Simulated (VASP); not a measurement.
# SnSe: accuracy against cost in the plane-wave cutoff and precision settings

How sensitive are energy, pressure and forces of SnSe to the plane-wave cutoff and precision settings? The series runs use PBE. The plane-wave cutoff tried: ENCUT = 140; ENCUT = 180; ENCUT = 220; ENCUT = 240; ENCUT = 280; ENCUT = 310; ENCUT = 390; ENCUT = 480. The precision settings tried: PREC = Low; PREC = Medium; PREC = Normal; PREC = Single; PREC = Accurate; LREAL = Auto; ADDGRID = .TRUE.; LASPH = .TRUE.. The start is a computed cell from the Materials Project.

Calculated with VASP 6.6.1; PBE; plane waves and PAW (Sn_d, Se).

### Step 1. The starting structure

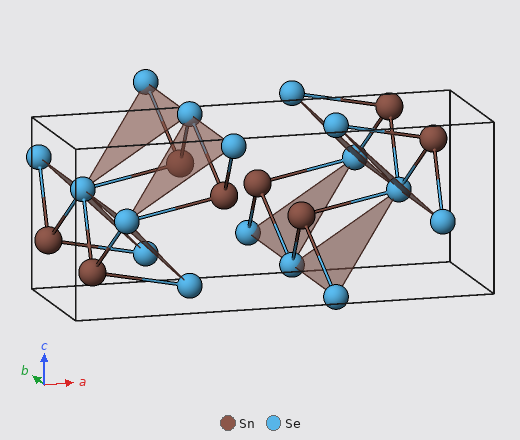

The starting structure, seen slightly off an axis (tin brown, selenium blue). 1×2×1 cells are drawn. Some periodic images of atoms are drawn too.

Structure file:

```xyz
8
Lattice="11.6645 0.0000 0.0000 0.0000 4.1263 0.0000 0.0000 0.0000 4.7009" Properties=species:S:1:pos:R:3 pbc="T T T"
Sn    7.2178    3.0947    1.7701
Sn   10.2789    1.0316    4.1206
Sn    4.4466    1.0316    2.9308
Sn    1.3856    3.0947    0.5803
Se    1.7328    1.0316    2.3936
Se    7.5650    1.0316    4.6577
Se    4.0994    3.0947    0.0432
Se    9.9317    3.0947    2.3073
```

### Step 2. Plane-wave cutoff: ENCUT = 140

The basis grows with ENCUT, and energy and stress both move with it. PBE, the usual starting point, adds the gradient of the density.

Input file INCAR:

```
SYSTEM = SnSe
PREC = Accurate
ENCUT = 140
EDIFF = 1E-06
NELM = 100
ISMEAR = -1
SIGMA = 0.05
LREAL = .FALSE.
ALGO = Normal
GGA = PE
NBANDS = 49
LORBIT = 11
LWAVE = .FALSE.
LCHARG = .FALSE.
KPAR = 4
NCORE = 2
ISIF = 2
```

Input file POSCAR:

```
SnSe
1.0
   11.6644585000      0.0000000000      0.0000000000
    0.0000000000      4.1262509500      0.0000000000
    0.0000000000      0.0000000000      4.7009074500
Sn Se
4 4
Direct
    0.6187868500      0.7500000000      0.3765543000
    0.8812131500      0.2500000000      0.8765543000
    0.3812131500      0.2500000000      0.6234457000
    0.1187868500      0.7500000000      0.1234457000
    0.1485530300      0.2500000000      0.5091818000
    0.6485530300      0.2500000000      0.9908182000
    0.3514469700      0.7500000000      0.0091818000
    0.8514469700      0.7500000000      0.4908182000
```

Input file KPOINTS:

```
Automatic mesh
0
Gamma
2 6 5
0 0 0
```

The projector-augmented-wave data sets are Sn_d and Se (PBE family, release 64).

Command:

```
$ mpirun -np 8 vasp_std
```

The log of the run:

```text
[banner, memory and clock lines left out]
running    8 mpi-ranks, on    1 nodes
 distrk:  each k-point on    2 cores,    4 groups
 distr:  one band on    2 cores,    1 groups

 POSCAR found type information on POSCAR SnSe
 POSCAR found :  2 types and       8 ions
 LDA part: xc-table for (Slater+PW92), standard interpolation
 POSCAR, INCAR and KPOINTS ok, starting setup
 FFT: planning ... GRIDC
 FFT: planning ... GRID_SOFT
 FFT: planning ... GRID
 WAVECAR not read
 entering main loop
       N       E                     dE             d eps       ncg     rms          rms(c)
DAV:   1     0.373886116723E+03    0.37389E+03   -0.21331E+04  2937   0.622E+02
DAV:   2     0.139326616900E+02   -0.35995E+03   -0.34805E+03  2733   0.220E+02
DAV:   3    -0.699403283986E+01   -0.20927E+02   -0.20625E+02  2725   0.518E+01
DAV:   4    -0.732329711979E+01   -0.32926E+00   -0.32787E+00  2635   0.580E+00
DAV:   5    -0.732877024078E+01   -0.54731E-02   -0.54681E-02  2727   0.599E-01    0.154E+01
DAV:   6    -0.383168895614E+01    0.34971E+01   -0.65911E+00  2782   0.146E+01    0.831E+00
DAV:   7    -0.349302157804E+01    0.33867E+00   -0.30620E+00  2558   0.894E+00    0.215E+00
DAV:   8    -0.348898744066E+01    0.40341E-02   -0.14870E-01  2768   0.161E+00    0.632E-01
DAV:   9    -0.348706987654E+01    0.19176E-02   -0.22000E-02  2599   0.604E-01    0.120E-01
DAV:  10    -0.348706054816E+01    0.93284E-05   -0.14619E-03  2656   0.185E-01    0.537E-02
DAV:  11    -0.348709661928E+01   -0.36071E-04   -0.14634E-04  2619   0.494E-02    0.291E-02
DAV:  12    -0.348708833245E+01    0.82868E-05   -0.42718E-05  2769   0.307E-02    0.809E-03
DAV:  13    -0.348709040634E+01   -0.20739E-05   -0.58405E-06  2132   0.108E-02    0.400E-03
DAV:  14    -0.348709062934E+01   -0.22299E-06   -0.50992E-07  1436   0.273E-03
   1 F= -.34870906E+01 E0= -.34870795E+01  d E =-.223006E-04
```

Wall time 3.2 s (8 MPI ranks of Intel Xeon 6975P-C (Granite Rapids), shared host); peak memory 1.1 GiB.

The logs omit lines about the potential files and the build; timing stands in the text.

OUTCAR, selected parts (step 2):

```text
ion  position               nearest neighbor table
   1  0.619  0.750  0.377-   8 2.77   6 2.77   6 2.77   3 3.64   3 3.64
   2  0.881  0.250  0.877-   6 2.77   8 2.77   8 2.77   4 3.64   4 3.64
   3  0.381  0.250  0.623-   5 2.77   7 2.77   7 2.77   1 3.64   1 3.64
   4  0.119  0.750  0.123-   7 2.77   5 2.77   5 2.77   2 3.64   2 3.64
   5  0.149  0.250  0.509-   3 2.77   4 2.77   4 2.77
   6  0.649  0.250  0.991-   2 2.77   1 2.77   1 2.77
   7  0.351  0.750  0.009-   4 2.77   3 2.77   3 2.77
   8  0.851  0.750  0.491-   1 2.77   2 2.77   2 2.77

  LATTYP: Found a simple orthorhombic cell.
 ALAT       =     4.1262509500
 B/A-ratio  =     1.1392684320
 C/A-ratio  =     2.8268902307

 Subroutine GETGRP returns: Found  8 space group operations
 (whereof  2 operations were pure point group operations)

The static configuration has the point symmetry S_2 .
 The point group associated with its full space group is D_2h.

 Found     24 irreducible k-points:

   k-points           NKPTS =     24   k-points in BZ     NKDIM =     24   number of bands    NBANDS=     49

   dimension x,y,z NGX =    48 NGY =   16 NGZ =   18
   dimension x,y,z NGXF=    96 NGYF=   32 NGZF=   36

   ENCUT  =  140.0 eV  10.29 Ry    3.21 a.u.  11.25  3.98  4.54*2*pi/ulx,y,z

   NELECT =      80.0000    total number of electrons

 k-points in reciprocal lattice and weights: Automatic mesh
   0.00000000  0.00000000  0.00000000       0.017
   0.50000000  0.00000000  0.00000000       0.017
   0.00000000  0.16666667  0.00000000       0.033
   0.50000000  0.16666667  0.00000000       0.033
   0.00000000  0.33333333  0.00000000       0.033
   0.50000000  0.33333333  0.00000000       0.033
   0.00000000  0.50000000  0.00000000       0.017
   0.50000000  0.50000000  0.00000000       0.017
   0.00000000  0.00000000  0.20000000       0.033
[...]
0.00000000  0.50000000  0.40000000       0.033
   0.50000000  0.50000000  0.40000000       0.033

 average (electrostatic) potential at core
       1-105.0387       2-105.0387       3-105.0387       4-105.0387       5 -53.4619
       6 -53.4619       7 -53.4619       8 -53.4619

 E-fermi :   5.0268

 k-point     1 :       0.0000    0.0000    0.0000
  band No.  band energies     occupation
    ...
     36       3.0551      2.00000
     37       3.4338      2.00000
     38       3.8672      2.00000
     39       4.0629      2.00000
     40       4.5224      1.99992
     41       5.6794      0.00000
     42       7.2809      0.00000
     43       7.4620      0.00000
     44       7.5094      0.00000
     45       7.7538      0.00000
    ...

 k-point     2 :       0.5000    0.0000    0.0000
  band No.  band energies     occupation
    ...
     36       2.9315      2.00000
     37       3.2081      2.00000
     38       3.2081      2.00000
     39       4.3420      2.00000
     40       4.3420      2.00000
     41       7.1365      0.00000
     42       7.1365      0.00000
     43       7.2208      0.00000
     44       7.2208      0.00000
     45       8.3282      0.00000
    ...

 k-point     3 :       0.0000    0.1667    0.0000
  band No.  band energies     occupation
    ...
     36       3.1019      2.00000
     37       3.1809      2.00000
     38       4.0856      2.00000
     39       4.1380      2.00000
     40       4.3597      2.00000
     41       5.8515      0.00000
     42       6.6308      0.00000
     43       7.3529      0.00000
     44       7.7148      0.00000
     45       7.8143      0.00000
    ...

  Total     -266.5625927   -267.4625819   -267.6492518      0.0000000      0.0000000      0.0000000
  in kB    -1887.5908593  -1893.9638892  -1895.2857415      0.0000000      0.0000000      0.0000000
  external PRESSURE =   -1892.2801633 kB  Pullay stress =       0.0000000 kB

  energy-cutoff  :      140.00
  volume of cell :      226.26
      direct lattice vectors                 reciprocal lattice vectors
    11.664458500  0.000000000  0.000000000     0.085730512  0.000000000  0.000000000
     0.000000000  4.126250950  0.000000000     0.000000000  0.242350747  0.000000000
     0.000000000  0.000000000  4.700907450     0.000000000  0.000000000  0.212724886

 POSITION                                       TOTAL-FORCE (eV/Angst)
 -----------------------------------------------------------------------------------
      7.21781      3.09469      1.77015         0.152634     -0.000000     -0.156734
     10.27887      1.03156      4.12060        -0.152634     -0.000000     -0.156734
      4.44664      1.03156      2.93076        -0.152634      0.000000      0.156734
      1.38558      3.09469      0.58031         0.152634      0.000000      0.156734
      1.73279      1.03156      2.39362        -0.068643     -0.000000      0.117248
      7.56502      1.03156      4.65774        -0.068643     -0.000000     -0.117248
      4.09944      3.09469      0.04316         0.068643     -0.000000      0.117248
      9.93167      3.09469      2.30729         0.068643     -0.000000     -0.117248
 -----------------------------------------------------------------------------------
    total drift:                               -0.000000      0.000000      0.000000

  FREE ENERGIE OF THE ION-ELECTRON SYSTEM (eV)
  ---------------------------------------------------
  free  energy   TOTEN  =        -3.4870906293 eV

  energy  without entropy=       -3.4870683287  energy(sigma->0) =       -3.48707948

 total charge
# of ion       s       p       d       tot
------------------------------------------
    1        1.331   0.809  10.286  12.426
    2        1.331   0.809  10.286  12.426
    3        1.331   0.809  10.286  12.426
    4        1.331   0.809  10.286  12.426
    5        1.502   2.480   0.023   4.004
    6        1.502   2.480   0.023   4.004
    7        1.502   2.480   0.023   4.004
    8        1.502   2.480   0.023   4.004
--------------------------------------------------
tot         11.329  13.156  41.234  65.719

[... 3 further parts left out ...]
```

The gap is read on the k-mesh alone, so it is an upper bound where the band edges lie off the mesh. Spin-orbit coupling is off here; with elements this heavy it splits and shifts levels by tenths of an eV or more.

This step gave:

```yaml
electronic_steps: 14
electrons: 80
bands: 49
irreducible_k_points: 24
symmetry_operations: 8
free_energy_toten: -3.487 eV
fermi_energy: 5.027 eV
pressure: -189.2 GPa
metallic: no
valence_top_at_k: 0, 0, 0.4
conduction_bottom_at_k: 0, 0.3333, 0
least_direct_gap_at_k: 0, 0.3333, 0
gap_on_the_k_mesh: 0.8587 eV
least_direct_gap_on_the_k_mesh: 1.151 eV
```

The series starts at -0.4359 eV an atom and -189.23 GPa, after 14 cycles in 3.2 s.

### Step 3. Plane-wave cutoff: ENCUT = 180

Edit INCAR of step 2 so:

```diff
@@ -2,3 +2,3 @@
 PREC = Accurate
-ENCUT = 140
+ENCUT = 180
 EDIFF = 1E-06
```

POSCAR is that of step 2.

KPOINTS is that of step 2.

Command:

```
$ mpirun -np 8 vasp_std
```

The log of the run:

```text
[... set-up lines as in an earlier step ...]
 entering main loop
       N       E                     dE             d eps       ncg     rms          rms(c)
DAV:   1     0.485138999903E+03    0.48514E+03   -0.22876E+04  2520   0.896E+02
DAV:   2     0.163387440897E+02   -0.46880E+03   -0.45146E+03  2602   0.284E+02
DAV:   3    -0.304889889995E+02   -0.46828E+02   -0.45346E+02  2763   0.939E+01
DAV:   4    -0.318289815028E+02   -0.13400E+01   -0.13276E+01  2670   0.158E+01
[...]
DAV:  12    -0.309906918828E+02    0.15212E-04   -0.39534E-05  2750   0.384E-02    0.687E-03
DAV:  13    -0.309906946527E+02   -0.27699E-05   -0.62382E-06  2213   0.115E-02    0.140E-03
DAV:  14    -0.309906946714E+02   -0.18706E-07   -0.37000E-07  1484   0.331E-03
   1 F= -.30990695E+02 E0= -.30990682E+02  d E =-.244690E-04
```

The job ended after 4 s (8 MPI ranks; peak memory 1.2 GiB; 26 s of CPU time).

Parts of OUTCAR (step 3):

```text
  Total      -37.2305087    -37.2360790    -37.5446513      0.0000000      0.0000000      0.0000000
  in kB     -263.6377715   -263.6772163   -265.8622870      0.0000000      0.0000000      0.0000000
  external PRESSURE =    -264.3924249 kB  Pullay stress =       0.0000000 kB

 POSITION                                       TOTAL-FORCE (eV/Angst)
 -----------------------------------------------------------------------------------
      7.21781      3.09469      1.77015        -0.166893     -0.000000      0.169594
     10.27887      1.03156      4.12060         0.166893     -0.000000      0.169594
      4.44664      1.03156      2.93076         0.166893      0.000000     -0.169594
      1.38558      3.09469      0.58031        -0.166893      0.000000     -0.169594
      1.73279      1.03156      2.39362        -0.137752      0.000000      0.186605
      7.56502      1.03156      4.65774        -0.137752     -0.000000     -0.186605
      4.09944      3.09469      0.04316         0.137752     -0.000000      0.186605
      9.93167      3.09469      2.30729         0.137752     -0.000000     -0.186605
 -----------------------------------------------------------------------------------
    total drift:                               -0.000000      0.000000      0.000000

  FREE ENERGIE OF THE ION-ELECTRON SYSTEM (eV)
  ---------------------------------------------------
  free  energy   TOTEN  =       -30.9906946714 eV

  energy  without entropy=      -30.9906702024  energy(sigma->0) =      -30.99068244

[... 1 part as in an earlier step ...]

[... 2 further parts left out ...]
[key lines of the parts left out:]
E-fermi :   5.0915
```

Against the run before the energy moves by -3437.95 meV an atom and the pressure by +162.79 GPa, after 14 cycles in 4 s.

### Step 4. Plane-wave cutoff: ENCUT = 220

Edit INCAR of step 3 so:

```diff
@@ -2,3 +2,3 @@
 PREC = Accurate
-ENCUT = 180
+ENCUT = 220
 EDIFF = 1E-06
```

POSCAR is that of step 3.

KPOINTS is that of step 3.

Command:

```
$ mpirun -np 8 vasp_std
```

The log of the run:

```text
[... set-up lines as in an earlier step ...]
 entering main loop
       N       E                     dE             d eps       ncg     rms          rms(c)
DAV:   1     0.581797890655E+03    0.58180E+03   -0.24238E+04  2392   0.113E+03
DAV:   2     0.425304166660E+02   -0.53927E+03   -0.52056E+03  2515   0.341E+02
DAV:   3    -0.303835957376E+02   -0.72914E+02   -0.70089E+02  2843   0.129E+02
DAV:   4    -0.334174904253E+02   -0.30339E+01   -0.30044E+01  2698   0.271E+01
[...]
DAV:  12    -0.327174486872E+02    0.15201E-04   -0.41877E-05  2808   0.308E-02    0.750E-03
DAV:  13    -0.327174503280E+02   -0.16408E-05   -0.74922E-06  2256   0.110E-02    0.224E-03
DAV:  14    -0.327174504471E+02   -0.11917E-06   -0.51857E-07  1579   0.472E-03
   1 F= -.32717450E+02 E0= -.32717438E+02  d E =-.248950E-04
```

Elapsed: 5.4 s, on 8 MPI ranks; peak memory 1.3 GiB.

OUTCAR, selected parts (step 4):

```text
  Total       -2.2403813     -1.9223190     -2.5293859      0.0000000      0.0000000      0.0000000
  in kB      -15.8646539    -13.6123815    -17.9111619      0.0000000      0.0000000      0.0000000
  external PRESSURE =     -15.7960657 kB  Pullay stress =       0.0000000 kB

 POSITION                                       TOTAL-FORCE (eV/Angst)
 -----------------------------------------------------------------------------------
      7.21781      3.09469      1.77015        -0.153378      0.000000      0.160761
     10.27887      1.03156      4.12060         0.153378      0.000000      0.160761
      4.44664      1.03156      2.93076         0.153378     -0.000000     -0.160761
      1.38558      3.09469      0.58031        -0.153378      0.000000     -0.160761
      1.73279      1.03156      2.39362        -0.120068     -0.000000      0.175503
      7.56502      1.03156      4.65774        -0.120068     -0.000000     -0.175503
      4.09944      3.09469      0.04316         0.120068     -0.000000      0.175503
      9.93167      3.09469      2.30729         0.120068     -0.000000     -0.175503
 -----------------------------------------------------------------------------------
    total drift:                               -0.000000      0.000000      0.000000

  FREE ENERGIE OF THE ION-ELECTRON SYSTEM (eV)
  ---------------------------------------------------
  free  energy   TOTEN  =       -32.7174504471 eV

  energy  without entropy=      -32.7174255521  energy(sigma->0) =      -32.71743800

[... 1 part as in an earlier step ...]

[... 2 further parts left out ...]
[key lines of the parts left out:]
E-fermi :   5.0978
```

Against the run before the energy moves by -215.84 meV an atom and the pressure by +24.86 GPa, after 14 cycles in 5.4 s.

### Step 5. Plane-wave cutoff: ENCUT = 240

Edit INCAR of step 4 so:

```diff
@@ -2,3 +2,3 @@
 PREC = Accurate
-ENCUT = 220
+ENCUT = 240
 EDIFF = 1E-06
```

POSCAR is that of step 4.

KPOINTS is that of step 4.

Command:

```
$ mpirun -np 8 vasp_std
```

The log of the run:

```text
[... set-up lines as in an earlier step ...]
 entering main loop
       N       E                     dE             d eps       ncg     rms          rms(c)
DAV:   1     0.624095470347E+03    0.62410E+03   -0.25048E+04  2368   0.123E+03
DAV:   2     0.542195588884E+02   -0.56988E+03   -0.55271E+03  2465   0.368E+02
DAV:   3    -0.295235021675E+02   -0.83743E+02   -0.79990E+02  2875   0.142E+02
DAV:   4    -0.334730273147E+02   -0.39495E+01   -0.39040E+01  2706   0.317E+01
[...]
DAV:  12    -0.328040749438E+02    0.13456E-04   -0.39360E-05  2800   0.282E-02    0.727E-03
DAV:  13    -0.328040765837E+02   -0.16399E-05   -0.68088E-06  2223   0.112E-02    0.226E-03
DAV:  14    -0.328040766497E+02   -0.65958E-07   -0.49541E-07  1525   0.525E-03
   1 F= -.32804077E+02 E0= -.32804064E+02  d E =-.248610E-04
```

It took 5.4 s on 8 MPI ranks; peak memory 1.4 GiB; 39 s of CPU time.

From OUTCAR (step 5):

```text
  Total        0.9407589      1.2256559      0.6016419      0.0000000     -0.0000000      0.0000000
  in kB        6.6617296      8.6791507      4.2603644      0.0000000     -0.0000000      0.0000000
  external PRESSURE =       6.5337483 kB  Pullay stress =       0.0000000 kB

 POSITION                                       TOTAL-FORCE (eV/Angst)
 -----------------------------------------------------------------------------------
      7.21781      3.09469      1.77015        -0.146546     -0.000000      0.157734
     10.27887      1.03156      4.12060         0.146546     -0.000000      0.157734
      4.44664      1.03156      2.93076         0.146546     -0.000000     -0.157734
      1.38558      3.09469      0.58031        -0.146546      0.000000     -0.157734
      1.73279      1.03156      2.39362        -0.119405     -0.000000      0.171615
      7.56502      1.03156      4.65774        -0.119405     -0.000000     -0.171615
      4.09944      3.09469      0.04316         0.119405      0.000000      0.171615
      9.93167      3.09469      2.30729         0.119405     -0.000000     -0.171615
 -----------------------------------------------------------------------------------
    total drift:                               -0.000000     -0.000000     -0.000000

  FREE ENERGIE OF THE ION-ELECTRON SYSTEM (eV)
  ---------------------------------------------------
  free  energy   TOTEN  =       -32.8040766497 eV

  energy  without entropy=      -32.8040517887  energy(sigma->0) =      -32.80406422

[... 1 part as in an earlier step ...]

[... 2 further parts left out ...]
[key lines of the parts left out:]
E-fermi :   5.0976
```

Against the run before the energy moves by -10.83 meV an atom and the pressure by +2.23 GPa, after 14 cycles in 5.4 s.

(Part 1 of 4 ends here.)

[Lines on the potential files, build, host, timing and source positions are cut from VASP's logs without a mark.]

[Logs are printed without paths, hosts, clocks, repeated set-up lines and the standing remarks that a program may print on its own settings, such as how far it seeks lower states.]

[Hosts, paths, dates, database ids (printed as entryN), source tags and the programs' standing remarks are cut or masked in the printed files.]

[A measured line is paired with the nearest computed mode of its activity, which favours agreement.]

[In band tables of VASP the shares of atoms and orbitals are scaled to a sum of 1 inside the atoms' spheres.]
